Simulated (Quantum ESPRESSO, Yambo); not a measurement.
# A GW chain in Yambo: LiBr (honeycomb monolayer), part 2 of 2

Wanted: ground state, empty states, screening and self-energy for LiBr (honeycomb monolayer).

Quantum ESPRESSO 7.5 and Yambo 5.3.0; PBE and many-body steps on it, plane waves. Known limits of the many-body steps: not at the basis limit; no spin-orbit coupling.

So far. Step 3 (Bands along the symmetry lines): The gap is 5.271 eV, as in the run before at this level. Step 4 (Empty states on the mesh, 6×6×1 mesh, 112 bands): On this mesh the gap is 5.271 eV.

### 5. Conversion and set-up

This step: Yambo 5.3.0; conversion and set-up on PBE, plane waves, norm-conserving pseudopotentials.

The states are converted to the many-body program's format and the q mesh is built.

The run is started by

```bash
$ (cd o/x.save; p2y > p2y.log; mv SAVE ../..); yambo > setup.log
```

Log:

```text
 Yambo, version 5.3.0

 [02] CORE Variables Setup
 =========================

  [02.01] Unit cells
  ==================

  Cell kind             :  HCP
  Atoms in the cell     :  Li  Br
  number of Li atoms    :  1
  number of Br atoms    :  1

  List of atomic masses
  Mass of Li    :  6.940000
  Mass of Br    :  79.90400

  List of atomic coordinates    : [cc]
  Li1       : -0.14845E-09   4.6236       13.223      order 1
  Br1       :   4.00414   2.31179  13.23288  order 2

  Alat factors          :   8.00828   6.93538  26.45617 [a.u.]
  Direct lattice volume :   1469.39    [a.u.]
  Direct lattice vectors:  A[ 1 ]  A[ 2 ]  A[ 3 ]
   A[ 1 ]:   1.0000     -0.54495E-10   0.0000      [iru]
    8.0083     -0.37795E-09   0.0000      [cc]
   A[ 2 ]: -0.500000  1.000000  0.000000  [iru]
  -4.004141  6.935376  0.000000  [cc]
   A[ 3 ]:  0.000000  0.000000  1.000000  [iru]
    0.00000   0.00000  26.45617  [cc]

  Recip. lattice volume :  0.168812 [a.u.]
  Recip. lattice vectors:  B[ 1 ]  B[ 2 ]  B[ 3 ]
   B[ 1 ]:  1.000000  0.500000  0.000000  [iku]
   0.784586  0.452981 -0.000000  [cc]
   B[ 2 ]:  0.54495E-10   1.0000       0.0000      [iku]
   0.42756E-10  0.90596      -0.0000      [cc]
   B[ 3 ]:  0.000000  0.000000  1.000000  [iku]
  -0.000000 -0.000000  0.237494  [cc]

  [02.02] Symmetries
  ==================

  Inversion symmetry    : yes
  Spatial inversion     : no
  Inversion index       :   7
  K-space Time-reversal : yes
  Magnetic symmetries   : no
  Time-reversal derived K-space symmetries:   7  12
  Group table correct   : yes
  Symmetries units      :  [cc]

   [S  1]:   1.0000      0.72287E-27   0.0000      0.19968E-16   1.0000       0.0000       0.0000       0.0000       1.0000
   [S  2]: -0.500000  0.866025  0.000000 -0.866025 -0.500000  0.000000  0.000000  0.000000  1.000000
   [S  3]: -0.500000 -0.866025  0.000000  0.866025 -0.500000  0.000000  0.000000  0.000000  1.000000
   [S  4]:  -1.0000      0.94389E-10   0.0000      0.10899E-09   1.0000       0.0000       0.0000       0.0000       1.0000
   [S  5]:  0.500000  0.866025  0.000000  0.866025 -0.500000  0.000000  0.000000  0.000000  1.000000
   [S  6]:  0.500000 -0.866025  0.000000 -0.866025 -0.500000  0.000000  0.000000  0.000000  1.000000
   [S* 7]:  -1.0000     -0.72287E-27  -0.0000     -0.19968E-16  -1.0000      -0.0000      -0.0000      -0.0000      -1.0000
   [S* 8]:  0.500000 -0.866025 -0.000000  0.866025  0.500000 -0.000000 -0.000000 -0.000000 -1.000000
   [S* 9]:  0.500000  0.866025 -0.000000 -0.866025  0.500000 -0.000000 -0.000000 -0.000000 -1.000000
   [S*10]:   1.0000     -0.94389E-10  -0.0000     -0.10899E-09  -1.0000      -0.0000      -0.0000      -0.0000      -1.0000
   [S*11]: -0.500000 -0.866025 -0.000000 -0.866025  0.500000 -0.000000 -0.000000 -0.000000 -1.000000
   [S*12]: -0.500000  0.866025 -0.000000  0.866025  0.500000 -0.000000 -0.000000 -0.000000 -1.000000

  [02.03] Reciprocal space
[...]
K/Q-points units:
  rlu = crystal or reduced units; cc = cartesian coordinates; iku = interal k-units

  K [1]          [rlu]:  0.000000  0.000000  0.000000
         WF components:  16381
  K [2]          [rlu]:  0.94055E-27  0.16667       0.0000
         WF components:  16411
  K [3]          [rlu]: -0.47971E-26  0.33333       0.0000
         WF components:  16455
  K [4]          [rlu]:  0.87573E-26 -0.50000       0.0000
         WF components:  16436
  K [5]          [rlu]:  0.166667  0.166667  0.000000
         WF components:  16431
  K [6]          [rlu]:  0.166667  0.333333  0.000000
         WF components:  16453
  K [7]          [rlu]:  0.333333  0.333333  0.000000
         WF components:  16479

  [02.05] Energies & Occupations
  ==============================

  [X] === General ===
  [X] Electronic Temperature                        :  0.000000  0.000000 [eV K]
  [X] Bosonic    Temperature                        :  0.000000  0.000000 [eV K]
  [X] Finite Temperature mode                       : no
  [X] El. density                                   :  0.91852E+23 [cm-3]
  [X] Fermi Level                                   : -4.986948 [eV]

  [X] === Gaps and Widths ===
  [X] Conduction Band Min                           :  5.270513 [eV]
  [X] Valence Band Max                              :  0.000000 [eV]
  [X] Filled Bands                                  :  10
  [X] Empty Bands                                   :   11  112
  [X] Direct Gap                                    :  5.456467 [eV]
  [X] Direct Gap localized at k                     :  1
  [X] Indirect Gap                                  :  5.270513 [eV]
  [X] Indirect Gap between kpts                     :   7   1
  [X] Last valence band width                       :  0.303693 [eV]
  [X] 1st conduction band width                     :  2.039100 [eV]

  E @ K [1]:  [eV]
  -58.26147 -58.26147 -58.20464 -58.20464 -58.18894 -43.72415 -12.37876  -0.49417
[...]
occ @ K [1]
[...]
E @ K [2]:  [eV]
[...]
occ @ K [2]
[...]
E @ K [3]:  [eV]
[...]
occ @ K [3]
[...]
E @ K [4]:  [eV]
[...]
occ @ K [4]
[...]
E @ K [5]:  [eV]
[...]
occ @ K [5]
[...]
E @ K [6]:  [eV]
[...]
occ @ K [6]
[...]
E @ K [7]:  [eV]
[...]
occ @ K [7]
[...]
2.000000  2.000000  0.000000  0.000000  0.000000  0.000000  0.000000  0.000000
   0.000000  0.000000  0.000000  0.000000  0.000000  0.000000  0.000000  0.000000

 [03] Transferred momenta grid and indexing
 ==========================================

 IBZ Q-points                                      :   7
 BZ  Q-points                                      :   36

 K/Q-points units:
 rlu = crystal or reduced units; cc = cartesian coordinates; iku = interal k-units

 Q [1]          [rlu]:  0.000000  0.000000  0.000000
 Q [2]          [rlu]:  0.38429E-17  0.16667       0.0000
 Q [3]          [rlu]:  0.76857E-17  0.33333       0.0000
 Q [4]          [rlu]: -0.11529E-16 -0.50000       0.0000
 Q [5]          [rlu]:  0.166667  0.166667  0.000000
 Q [6]          [rlu]:  0.166667  0.333333  0.000000
 Q [7]          [rlu]:  0.333333  0.333333  0.000000

  [03.01] X indexes
  =================

   [03.01.01] Sigma indexes
   ========================

 [06] Game Over & Game summary
```

### 6. Screening and self-energy, 6×6×1 mesh, 112 bands, screening to 108.8 eV

Now the one-shot GW correction: screening in the RPA, then the self-energy of the levels asked for.

This step: G0W0 on PBE, plane waves, norm-conserving pseudopotentials.

gw1.in

```
HF_and_locXC
gw0
dyson
ppa
em1d
rim_cut
rim_w
RandQpts= 3000000
RandGvec= 100 RL
CUTGeo= "slab z"
RandGvecW= 9 RL
EXXRLvcs= 76 Ry
VXCRLvcs= 304 Ry
Chimod= "HARTREE"
% BndsRnXp
 1 | 112 |
%
NGsBlkXp= 8 Ry
% LongDrXp
 1 | 1 | 0 |
%
% GbndRnge
 1 | 112 |
%
DysSolver= "n"
ExtendOut
PPAPntXp= 27.21138 eV
% QPkrange
 1 | 7 | 8 | 14 |
%
```

The run is started by

```bash
$ OMP_NUM_THREADS=1 mpirun -n 4 yambo -F gw1.in -J gw1 -C gw1 > gw1.log
```

Log:

```text
 Yambo, version 5.3.0

 [02] CORE Variables Setup
 =========================

  [... cell, symmetries and grids as in the set-up ...]

  [02.05] Energies & Occupations
  ==============================

  [X] === General ===
  [X] Electronic Temperature                        :  0.000000  0.000000 [eV K]
  [X] Bosonic    Temperature                        :  0.000000  0.000000 [eV K]
  [X] Finite Temperature mode                       : no
  [X] El. density                                   :  0.91852E+23 [cm-3]
  [X] Fermi Level                                   : -4.986948 [eV]

  [X] === Gaps and Widths ===
  [X] Conduction Band Min                           :  5.270513 [eV]
  [X] Valence Band Max                              :  0.000000 [eV]
  [X] Filled Bands                                  :  10
  [X] Empty Bands                                   :   11  112
  [X] Direct Gap                                    :  5.456467 [eV]
  [X] Direct Gap localized at k                     :  1
  [X] Indirect Gap                                  :  5.270513 [eV]
  [X] Indirect Gap between kpts                     :   7   1
  [X] Last valence band width                       :  0.303693 [eV]
  [X] 1st conduction band width                     :  2.039100 [eV]

 [03] Transferred momenta grid and indexing
 ==========================================

 IBZ Q-points                                      :   7
 BZ  Q-points                                      :   36

 K/Q-points units:
 rlu = crystal or reduced units; cc = cartesian coordinates; iku = interal k-units

 Q [1]          [rlu]:  0.000000  0.000000  0.000000
 Q [2]          [rlu]:  0.38429E-17  0.16667       0.0000
 Q [3]          [rlu]:  0.76857E-17  0.33333       0.0000
 Q [4]          [rlu]: -0.11529E-16 -0.50000       0.0000
 Q [5]          [rlu]:  0.166667  0.166667  0.000000
 Q [6]          [rlu]:  0.166667  0.333333  0.000000
 Q [7]          [rlu]:  0.333333  0.333333  0.000000

 [04] Coloumb potential Random Integration (RIM)
 ===============================================

 Performing RIM of v_slab

  [04.01] RIM initialization
  ==========================

  * Diagonal components only detected *

  8 x (sBL volume)        :  0.037514 [a.u.]
  sBZ random points       :  3000000
  Points outside the sBZ  :  24000829
  RL volume               :  0.168812 [a.u.]
  Integrated volume       :  0.168806 [a.u.]

  [04.02] RIM integrals
  =====================

  Gamma point sphere radius             :  0.035454 [a.u.]
  Points outside the sphere             :  2398884
  [Int_sBZ(q=0) 1/q^2]*(Vol_sBZ)^(-1/3) =:  7.363111
                                 should be <:  7.795600

  Summary of Coulomb integrals for non-metallic bands |Q|[au] RIM/Bare

  Q [1] 0.100000E-4 0.944521 * Q [2] 0.150994 0.945321
  Q [5] 0.261529 1.006885 * Q [3] 0.301987 1.012249
  Q [6] 0.399492 1.013943 * Q [4] 0.452981 1.012653
  Q [7] 0.523057 1.010462
  Non-periodic chartesian directions : none
  Optical renormalization            :  26.45617 [au]
  Polarizability dimension           : length

 [05] Coloumb potential CutOffslab
 =================================

 Cut directionsZ
 Slab Cutoff:Z
 Symmetry test passed : yes

 [06] Dipoles
 ============

  [06.01] Setup: observables and procedures
  =========================================

 [07] Dynamic Dielectric Matrix (PPA)
 ====================================

 [WR./gw1//ndb.pp]---------------------------------------------------------------
  Brillouin Zone Q/K grids (IBZ/BZ)                :    7   36    7   36
  RL vectors                                       :  19331 [WF]
  Coulomb cutoff potential                         : slab z
  Electronic Temperature                           :  0.000000 [K]
  Bosonic    Temperature                           :  0.000000 [K]
  PPA    diel. fun.  energies                      : Perdew, Burke & Ernzerhof(X)+Perdew, Burke & Ernzerhof(C)
  wavefunctions                                    : Perdew, Burke & Ernzerhof(X)+Perdew, Burke & Ernzerhof(C)
  Global Gauge                                     : length
  X matrix size                                    :   599
  X band range                                     :    1  112
  X e/h energy range                               : -1.000000 -1.000000 [eV]
  X Time ordering                                  : R
  X Hxc Kernel                                     : HARTREE
  X Drude frequency                                :  0.000000  0.000000
  X poles                                          :  100.0000 [o/o]
  RL vectors in the sum                            :  19331
  [r,Vnl] included                                 : yes
  Field direction                                  :  0.707107E-5  0.707107E-5   0.00000
  BZ energy Double Grid                            : no
  BZ energy DbGd points                            : 0
  BZ Q point size factor                           : -1.000000
  X Optical Averaged directions                    : none

 [08] Local Exchange-Correlation + Non-Local Fock
 ================================================

 [VXC] Plane waves :  131511
 [EXS] Plane waves :  16393

 QP @ state[ 1 ] K range:   1   7
 QP @ state[ 1 ] b range:   8  14

 [xc] Functional : Perdew, Burke & Ernzerhof(X)+Perdew, Burke & Ernzerhof(C)
 [xc] LIBXC used to calculate xc functional
  PP Number of Atomic Species                      :  2
  NLCC RL compoments                               :  131511
  PP Number of Atomic Species                      :  2
  NLCC RL compoments                               :  131511

 [xc] E_xc :  -14.19205 [Ha]
      E_xc :  -28.38409 [Ry]

  Local XC kind (lXC) : Perdew, Burke & Ernzerhof(X)+Perdew, Burke & Ernzerhof(C)
  Non-Local XC kind (nlXC) : Hartree-Fock

  Corrections @ K [1] :  [eV]
 <8|nlXC|8> = -17.98577  0.54459E-17 <8|lXC|8> = -12.62814  0.000000
 <9|nlXC|9> = -19.68509 -0.27517E-17 <9|lXC|9> = -14.42210  0.000000
 <10|nlXC|10> = -19.68509 -0.55522E-17 <10|lXC|10> = -14.42210 -0.23602E-16
 <11|nlXC|11> = -2.299031 -0.15175E-18 <11|lXC|11> = -4.917997  0.000000
 <12|nlXC|12> = -1.571243  0.69813E-18 <12|lXC|12> = -3.095995  0.23602E-16
 <13|nlXC|13> = -0.766733  0.12919E-18 <13|lXC|13> = -1.741338  0.000000
 <14|nlXC|14> = -1.461004 -0.34429E-18 <14|lXC|14> = -3.576752 -0.14161E-15

  Corrections @ K [2] :  [eV]
 <8|nlXC|8> = -19.10371 -0.70653E-18 <8|lXC|8> = -13.83064  0.000000
 <9|nlXC|9> = -18.18937 -0.27604E-17 <9|lXC|9> = -12.83058  0.47204E-16
 <10|nlXC|10> = -19.51478 -0.89404E-18 <10|lXC|10> = -14.24697  0.000000
[...]
Corrections @ K [3] :  [eV]
[...]
Corrections @ K [4] :  [eV]
[...]
Corrections @ K [5] :  [eV]
[...]
Corrections @ K [6] :  [eV]
[...]
Corrections @ K [7] :  [eV]
[...]
<10|nlXC|10> = -19.14871  0.14427E-16 <10|lXC|10> = -13.74813 -0.94408E-16
 <11|nlXC|11> = -1.634342  0.29646E-18 <11|lXC|11> = -5.062446  0.35403E-16
 <12|nlXC|12> = -1.349598  0.75776E-18 <12|lXC|12> = -4.231933  0.70806E-16
 <13|nlXC|13> = -2.719484  0.30220E-19 <13|lXC|13> = -5.541343 -0.47204E-16
 <14|nlXC|14> = -3.130873  0.37201E-18 <14|lXC|14> = -6.033962  0.47204E-16

  [08.01] Hartree-Fock occupations report
  =======================================

  [Hartree-Fock] === General ===
  [Hartree-Fock] Electronic Temperature             :  0.000000  0.000000 [eV K]
  [Hartree-Fock] Bosonic    Temperature             :  0.000000  0.000000 [eV K]
  [Hartree-Fock] Finite Temperature mode            : no
  [Hartree-Fock] El. density                        :  0.91852E+23 [cm-3]
  [Hartree-Fock] Fermi Level                        : -4.986948 [eV]

  [Hartree-Fock] === Gaps and Widths ===
  [Hartree-Fock] Conduction Band Min                :  7.889480 [eV]
  [Hartree-Fock] Valence Band Max                   : -5.400576 [eV]
  [Hartree-Fock] Filled Bands                       :  10
  [Hartree-Fock] Empty Bands                        :   11  112
  [Hartree-Fock] Direct Gap                         :  13.33842 [eV]
  [Hartree-Fock] Direct Gap localized at k          :  1
  [Hartree-Fock] Indirect Gap                       :  13.29006 [eV]
  [Hartree-Fock] Indirect Gap between kpts          :   7   1
  [Hartree-Fock] Last valence band width            :  0.201446 [eV]
  [Hartree-Fock] 1st conduction band width          :  2.848238 [eV]

 [09] Dyson equation: Newton solver
 ==================================

  [09.01] RIM-W interpolation
  ===========================

  [WARNING] RIM-W works only for 2D semiconductors with slab cutoff
  Found compatible q grid: 2D
  q_min[ 1 ]:  0.16667      0.10994E-11   0.0000     [rlu]
   0.166667  0.083333  0.000000 [iku]
  q_min[ 2 ]:  0.38429E-17  0.16667       0.0000     [rlu]
   0.90825E-11  0.16667       0.0000     [iku]
  G-vectors :  13
  G-vectors loaded:  139
  Number of interpolated frequencies:  2

  Evaluating coefficients q = 0
  Evaluating coefficients q = 0

  [09.02] RIM-W integrals
  =======================

  8 x (sBL volume)        :  0.037514 [a.u.]
  sBZ random points       :  3000000
  Points outside the sBZ  :  24000829
  RL volume               :  0.168812 [a.u.]
  Integrated volume       :  0.168806 [a.u.]

  [09.03] RIM integrals
  =====================

  Comparison between head Wc = W - v averages: < Wc > [au] RIM-W/RIM

   < -Wc [Q = 1] > 0.622269E-2 0.289636E-5 * < -Wc [Q = 2] > 0.001945 0.001882
   < -Wc [Q = 3] > 0.442508E-3 0.435865E-3 * < -Wc [Q = 4] > 0.159419E-3 0.157529E-3
   < -Wc [Q = 5] > 0.622764E-3 0.613899E-3 * < -Wc [Q = 6] > 0.225438E-3 0.223316E-3
   < -Wc [Q = 7] > 0.114732E-3 0.114269E-3

  Comparison between head Wc = W - v averages: < Wc > [au] RIM-W/RIM

   < -Wc [G = 1,G`=0] > 0.622269E-2 0.289636E-5 * < -Wc [G = 2,G`=0] >-0.715018E-3  0.00000
   < -Wc [G = 3,G`=0] >-0.715018E-3  0.00000 * < -Wc [G = 4,G`=0] > 0.498559E-4  0.00000
   < -Wc [G = 5,G`=0] > 0.498559E-4  0.00000 * < -Wc [G = 6,G`=0] >-0.340650E-4  0.00000
   < -Wc [G = 7,G`=0] >-0.340650E-4  0.00000 * < -Wc [G = 8,G`=0] >-0.579430E-6  0.00000
   < -Wc [G = 9,G`=0] >-0.288845E-5  0.00000 * < -Wc [G = 10,G`=0] >-0.617266E-6  0.00000
   < -Wc [G = 11,G`=0] >-0.613519E-6  0.00000 * < -Wc [G = 12,G`=0] >-0.297786E-5  0.00000
   < -Wc [G = 13,G`=0] >-0.666135E-6  0.00000

 [10] G0W0 (W PPA)
 =================

 [  GW  ] Bands range     :    1  112
 [GW/PPA] G damping       :  0.100000 [eV]

 QP @ state[ 1 ] K range:   1   7
 QP @ state[ 1 ] b range:   8  14

  Sc/G bands                                       :    1  112
  Sc/G damping                                     :  0.100000 ev
  Sc bands terminator                              : no
  Sx RL components                                 :  16393

  QP @ state[ 1 ] K range                          :   1   7
  QP @ state[ 1 ] b range                          :   8  14
  GF energies kind                                 : Perdew, Burke & Ernzerhof(X)+Perdew, Burke & Ernzerhof(C)
  GF WF`s kind                                     : Perdew, Burke & Ernzerhof(X)+Perdew, Burke & Ernzerhof(C)
  Xs energies kind                                 : Perdew, Burke & Ernzerhof(X)+Perdew, Burke & Ernzerhof(C)
  Xs WF`s kind                                     : Perdew, Burke & Ernzerhof(X)+Perdew, Burke & Ernzerhof(C)

 [14] Game Over & Game summary
```

Numbers from this step:

```
G0W0 gap on the mesh                         : 9.691 eV
starting gap on the mesh                     : 5.271 eV
k of the valence top                         : 0.3333, 0.3333, 0
k of the conduction bottom                   : 0, 0, 0
least direct G0W0 gap on the computed points : 9.759 eV
Z at the valence top                         : 0.8533
Z at the conduction bottom                   : 0.9179
```

The gap on the mesh goes from 5.27 eV to 9.69 eV, a correction of +4.42 eV.

Limits: finite bands, cutoff and mesh; no spin-orbit coupling. v1 is the top filled band, c1 the lowest empty one. The levels before and after the correction (eV, zero at the valence-band top of each column):

|  | conduction bottom | valence top |
| --- | --- | --- |
| Kohn-Sham | 5.27 | 0.00 |
| G0W0 | 9.69 | 0.00 |

|  | level | energy (eV) |
| --- | --- | --- |
| Kohn-Sham | Γ v3 | -0.494 |
| Kohn-Sham | Γ v2-v1 | -0.186 |
| Kohn-Sham | Γ c1 | 5.271 |
| Kohn-Sham | Γ c2 | 6.701 |
| Kohn-Sham | Γ c3 | 7.049 |
| Kohn-Sham | Γ c4 | 8.485 |
| Kohn-Sham | (0.333 0.333 0) v3 | -1.330 |
| Kohn-Sham | (0.333 0.333 0) v2 | -0.962 |
| Kohn-Sham | (0.333 0.333 0) v1 | 0.000 |
| Kohn-Sham | (0.333 0.333 0) c1 | 7.310 |
| Kohn-Sham | (0.333 0.333 0) c2 | 8.668 |
| Kohn-Sham | (0.333 0.333 0) c3 | 9.073 |
| Kohn-Sham | (0.333 0.333 0) c4 | 9.090 |
| G0W0 | Γ v3 | -0.520 |
| G0W0 | Γ v2-v1 | -0.068 |
| G0W0 | Γ c1 | 9.691 |
| G0W0 | Γ c2 | 10.698 |
| G0W0 | Γ c3 | 10.729 |
| G0W0 | Γ c4 | 12.791 |
| G0W0 | (0.333 0.333 0) v3 | -1.304 |
| G0W0 | (0.333 0.333 0) v2 | -0.935 |
| G0W0 | (0.333 0.333 0) v1 | 0.000 |
| G0W0 | (0.333 0.333 0) c1 | 12.160 |
| G0W0 | (0.333 0.333 0) c2 | 13.297 |
| G0W0 | (0.333 0.333 0) c3 | 13.592 |
| G0W0 | (0.333 0.333 0) c4 | 13.632 |

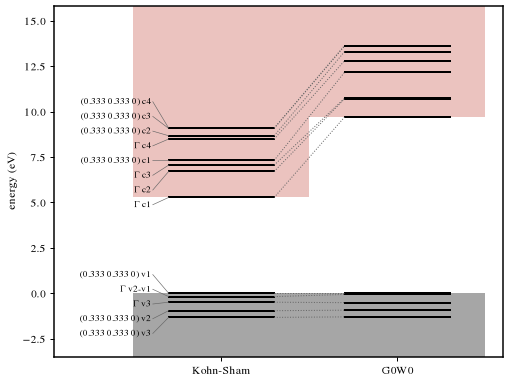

Levels before and after the correction. Shaded: valence and conduction bands.

### 7. Where the time went

Times are wall times on the hardware named with each run, good to a factor of about two.

| step | time | memory (GiB) |
| --- | --- | --- |
| ground state | 14 s | 0.54 |
| bands along the symmetry lines | 13 s | 0.42 |
| empty states on the mesh | 33 s | 0.93 |

### 8. Outcome

```json
{"PBE gap": "5.27 eV, indirect", "G0W0 gap on the mesh": "9.69 eV", "GW settings": "6×6×1 mesh, 112 bands, screening to 108.8 eV, Godby-Needs plasmon pole", "known limits": "not at the basis limit; no spin-orbit coupling"}
```

**Reading.** G0W0 moves the gap on the mesh from 5.27 eV to 9.69 eV (+4.42 eV), with Z of 0.85 and 0.92 at the edges. The dearest step here is «screening and self-energy». Bands and cutoff are finite, so the gap is not at the basis limit. The miss can reach some tenths of an eV and take either sign; the mesh is an error of its own. The many-body steps are scalar-relativistic: spin-orbit coupling is not in them.

[Paths, hosts, dates, memory and timing lines, banners, echoed tables and standing remarks are left out of the program output.]

[Logs are printed without paths, hosts, clocks, repeated set-up lines and the standing remarks that a program may print on its own settings, such as how far it seeks lower states.]

[Runs of the session that timed out or met a known fault of the program may be left out.]

[Hosts, paths, dates, database ids (printed as entryN), source tags and the programs' standing remarks are cut or masked in the printed files.]
